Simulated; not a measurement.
# CH$_{8}$OSi: nudged elastic band (part 2 of 2)

The same run, continued: CH$_{8}$OSi; RHF/def2-SVP. It belongs to a series of runs on one base structure; here: band between the two ends.

Geometry of the input (Å):
```
Si -0.4678  0.4633  -0.0253
O  -0.2200  -0.2335  1.4483
C  -1.1286  -0.3560  2.4984
H  -2.0035  -0.9447  2.2062
H  -0.6372  -0.8626  3.3275
H  -1.4719  0.6223  2.8481
H  0.7982  0.3733  -0.7758
H  -0.8681  1.8843  0.1299
H  -1.5469  -0.2406  -0.7632
H  2.1710  -2.7017  1.9258
H  1.6997  -2.1361  1.7964
```

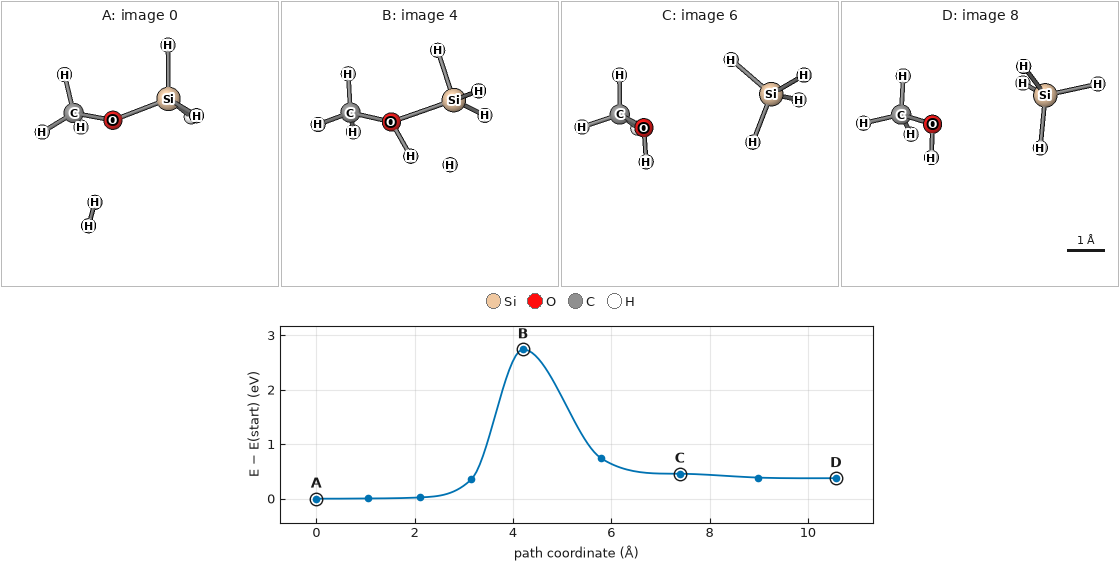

Images of the last band (counted from 0; ball-and-stick, seen at a tilt) above the energy along the path; the line is a cubic interpolation that uses the forces. The highest image is number 4, 2.742 eV above the start and 2.366 eV above the end (the climbing image); the end lies 0.376 eV above the start. The path is 10.58 Å long. The band converged in 30 iterations.

```
Total energy: -11048.51040601 eV, -406.0252684714 hartree
Atom 0 at     0.078805    -0.044512     0.065691 Å, force    -0.003875    -0.004430     0.000351 eV/Å
Atom 1 at    -0.045119    -0.507269     1.823468 Å, force     0.015444    -0.015800    -0.016661 eV/Å
Atom 2 at    -1.066416    -0.388319     2.792812 Å, force    -0.008352     0.003105     0.010854 eV/Å
Atom 3 at    -1.831862    -1.147008     2.634875 Å, force     0.002595    -0.000052    -0.000875 eV/Å
Atom 4 at    -0.626680    -0.508506     3.779545 Å, force     0.001061     0.000522    -0.001169 eV/Å
Atom 5 at    -1.511052     0.599968     2.711826 Å, force     0.001220    -0.001456    -0.001573 eV/Å
Atom 6 at     1.355577     0.483190    -0.452126 Å, force     0.001006    -0.000499     0.000725 eV/Å
Atom 7 at    -0.727435     1.202803     0.297850 Å, force     0.000450     0.000426     0.000306 eV/Å
Atom 8 at    -0.757251    -0.796542    -0.893570 Å, force    -0.001482     0.003226    -0.001567 eV/Å
Atom 9 at     0.951146    -1.634766     0.421416 Å, force     0.007379     0.002860    -0.000065 eV/Å
Atom 10 at     0.505288    -1.391036     1.434616 Å, force    -0.015444     0.012099     0.009674 eV/Å
Dipole moment:    -0.370714     0.002340     0.580801 e Å
this run last wrote the band of iteration 30 to [file]
```

### The last band as extended XYZ (Å, eV, eV/Å)
```
11
Properties=species:S:1:pos:R:3:forces:R:3 image=0 energy=-11051.25225
Si   -0.4678    0.4633   -0.0253   -0.0045  -0.0080  -0.0018
O    -0.2200   -0.2335    1.4483   -0.0279   0.0174  -0.0124
C    -1.1286   -0.3560    2.4984    0.0015  -0.0021   0.0006
H    -2.0035   -0.9447    2.2062    0.0188   0.0105   0.0067
H    -0.6372   -0.8626    3.3275   -0.0110   0.0054  -0.0048
H    -1.4719    0.6223    2.8481    0.0078  -0.0197  -0.0050
H     0.7982    0.3733   -0.7758   -0.0107   0.0019   0.0056
H    -0.8681    1.8843    0.1299    0.0081  -0.0191  -0.0012
H    -1.5469   -0.2406   -0.7632    0.0173   0.0132   0.0120
H     2.1710   -2.7017    1.9258    0.0053  -0.0041   0.0022
H     1.6997   -2.1361    1.7964   -0.0047   0.0045  -0.0019
11
Properties=species:S:1:pos:R:3:forces:R:3 image=1 energy=-11051.24860
Si   -0.3703    0.4468    0.0611   -0.0014   0.0011  -0.0010
O    -0.1693   -0.0595    1.6161    0.0016  -0.0006  -0.0011
C    -1.1466   -0.2707    2.5865   -0.0012  -0.0004   0.0001
H    -1.8361   -1.0679    2.2947   -0.0001   0.0002  -0.0008
H    -0.6603   -0.5631    3.5155    0.0008  -0.0012  -0.0011
H    -1.7280    0.6363    2.7749    0.0010  -0.0003   0.0002
H     0.9689    0.5606   -0.5439   -0.0011   0.0003  -0.0014
H    -1.0566    1.7616    0.0266   -0.0001   0.0015   0.0008
H    -1.1927   -0.5215   -0.7051   -0.0021   0.0019  -0.0008
H     1.9561   -2.8397    1.4423    0.0016  -0.0015   0.0039
H     1.5600   -2.2148    1.5476    0.0009  -0.0007   0.0012
11
Properties=species:S:1:pos:R:3:forces:R:3 image=2 energy=-11051.22955
Si   -0.2302    0.3641    0.1763   -0.0086   0.0115  -0.0030
O    -0.1320   -0.0146    1.7767    0.0037   0.0100   0.0028
C    -1.1644   -0.2311    2.6861   -0.0040   0.0032  -0.0028
H    -1.7583   -1.1097    2.4191    0.0026   0.0013  -0.0072
H    -0.7334   -0.3975    3.6719   -0.0016  -0.0002  -0.0024
H    -1.8335    0.6319    2.7466   -0.0054  -0.0001   0.0021
H     1.1430    0.5826   -0.3123   -0.0068   0.0067  -0.0022
H    -1.0390    1.5930   -0.0130   -0.0056   0.0115  -0.0031
H    -0.8711   -0.7317   -0.5913   -0.0102   0.0081   0.0060
H     1.6102   -2.6574    0.7859    0.0176  -0.0331   0.0091
H     1.3336   -2.1614    1.2704    0.0182  -0.0189   0.0007
11
Properties=species:S:1:pos:R:3:forces:R:3 image=3 energy=-11050.89475
Si   -0.1038    0.1997    0.1970   -0.1773   0.2209   0.1127
O    -0.1032   -0.2593    1.7885   -0.0415   0.2131  -0.0351
C    -1.1147   -0.3099    2.7417   -0.0282   0.0750  -0.0346
H    -1.8091   -1.1348    2.5560    0.0248   0.0311  -0.0547
H    -0.6659   -0.4632    3.7235   -0.0027   0.0315  -0.0479
H    -1.6783    0.6239    2.7613   -0.1135   0.0348   0.0677
H     1.2773    0.4623   -0.2614   -0.0799  -0.0387   0.1536
H    -0.8904    1.4422    0.1281   -0.1327   0.2293  -0.1381
H    -0.7241   -0.7938   -0.7171   -0.0096   0.0241   0.1624
H     1.2100   -2.0571    0.5204    0.1973  -0.3990   0.0634
H     0.9273   -1.8420    1.1783    0.3633  -0.4222  -0.2492
11
Properties=species:S:1:pos:R:3:forces:R:3 image=4 energy=-11048.51041
Si    0.0788   -0.0445    0.0657   -0.0039  -0.0044   0.0004
O    -0.0451   -0.5073    1.8235    0.0154  -0.0158  -0.0167
C    -1.0664   -0.3883    2.7928   -0.0084   0.0031   0.0109
H    -1.8319   -1.1470    2.6349    0.0026  -0.0001  -0.0009
H    -0.6267   -0.5085    3.7795    0.0011   0.0005  -0.0012
H    -1.5111    0.6000    2.7118    0.0012  -0.0015  -0.0016
H     1.3556    0.4832   -0.4521    0.0010  -0.0005   0.0007
H    -0.7274    1.2028    0.2979    0.0004   0.0004   0.0003
H    -0.7573   -0.7965   -0.8936   -0.0015   0.0032  -0.0016
H     0.9511   -1.6348    0.4214    0.0074   0.0029  -0.0001
H     0.5053   -1.3910    1.4346   -0.0154   0.0121   0.0097
11
Properties=species:S:1:pos:R:3:forces:R:3 image=5 energy=-11050.51362
Si    0.1155   -0.1548   -0.4408    0.0345  -0.0528  -0.2231
O     0.2625   -0.4469    2.3933    0.1345   0.0386   0.2286
C    -0.9906   -0.4034    2.9975    0.0080  -0.0224   0.1370
H    -1.6756   -1.1674    2.6176    0.0635   0.0031  -0.0439
H    -0.8933   -0.5337    4.0749   -0.1395  -0.0163   0.1387
H    -1.4417    0.5700    2.8041    0.0556  -0.0070   0.0401
H     1.3358    0.5960   -0.8042    0.0117   0.0445  -0.1508
H    -0.7756    0.7463    0.3189   -0.0021  -0.2023   0.0167
H    -0.6541   -0.5987   -1.6203    0.0525   0.1116  -0.3620
H     0.5703   -1.4232    0.1828   -0.1957   0.0861  -0.1103
H     0.4717   -1.3160    2.0927   -0.0232   0.0169   0.3290
11
Properties=species:S:1:pos:R:3:forces:R:3 image=6 energy=-11050.79420
Si    0.2412   -0.0410   -0.8390   -0.0002   0.0001  -0.0047
O     0.1915   -0.5583    2.7669    0.0062   0.0022   0.0087
C    -1.1207   -0.5053    3.2253   -0.0008  -0.0016   0.0046
H    -1.7846   -1.1734    2.6670   -0.0011   0.0008   0.0019
H    -1.1989   -0.7526    4.2885   -0.0056  -0.0054   0.0082
H    -1.4797    0.5131    3.0894   -0.0026  -0.0002   0.0089
H     1.2292    0.7003   -1.6590   -0.0046  -0.0032  -0.0157
H    -0.4150    0.8893    0.1024    0.0047   0.0033  -0.0017
H    -0.7865   -0.6286   -1.7334    0.0015   0.0048  -0.0264
H     0.9271   -1.1354   -0.1197    0.0047   0.0018  -0.0022
H     0.5213   -1.4401    2.8279   -0.0021  -0.0025   0.0184
11
Properties=species:S:1:pos:R:3:forces:R:3 image=7 energy=-11050.86485
Si    0.3904    0.0552   -0.6978    0.0059   0.0042   0.0032
O    -0.0343   -0.7578    2.4508   -0.0070  -0.0046  -0.0109
C    -1.2263   -0.5633    3.1441   -0.0021  -0.0030  -0.0029
H    -2.0178   -1.2365    2.8015   -0.0090  -0.0032   0.0077
H    -1.1023   -0.6947    4.2232    0.0043   0.0031  -0.0013
H    -1.5513    0.4596    2.9650   -0.0049  -0.0027  -0.0036
H     0.7900    0.5405   -2.0436   -0.0148  -0.0072  -0.0154
H     0.0438    1.2235    0.1376    0.0185   0.0123  -0.0001
H    -0.7897   -0.8275   -0.8565   -0.0016  -0.0058   0.0303
H     1.5199   -0.7076   -0.1256    0.0202   0.0128  -0.0008
H     0.3027   -1.6234    2.6178   -0.0096  -0.0058  -0.0062
11
Properties=species:S:1:pos:R:3:forces:R:3 image=8 energy=-11050.87614
Si    0.3773    0.0882   -0.6331    0.0025  -0.0059   0.0019
O    -0.0101   -0.4583    2.5083   -0.0003  -0.0038   0.0010
C    -1.2694   -0.6997    3.0525    0.0020  -0.0013  -0.0024
H    -1.7200   -1.6176    2.6632    0.0012  -0.0013   0.0004
H    -1.2395   -0.7638    4.1441   -0.0016   0.0013   0.0054
H    -1.9141    0.1336    2.7810   -0.0044   0.0044  -0.0013
H     0.5709    0.2869   -2.0928   -0.0034   0.0039  -0.0006
H     0.7803    1.3251    0.0677   -0.0008   0.0022  -0.0004
H    -1.0518   -0.2128   -0.3930    0.0008   0.0022  -0.0036
H     1.2218   -1.0529   -0.2123    0.0010  -0.0021   0.0016
H     0.5797   -1.1608    2.7309    0.0032   0.0003  -0.0018
```

### Summary

| quantity | value |
| --- | --- |
| outcome | converged |
| highest image above the start | 2.742 eV |
| highest image above the end | 2.366 eV |
| wall time | 4 min |
| peak memory | 0.15 GiB |

### Notes

Whether the highest image is a saddle point, and of what order, was not checked.

Hardware used: one thread of Arm Neoverse V1. The host was shared, and the program was a development build.
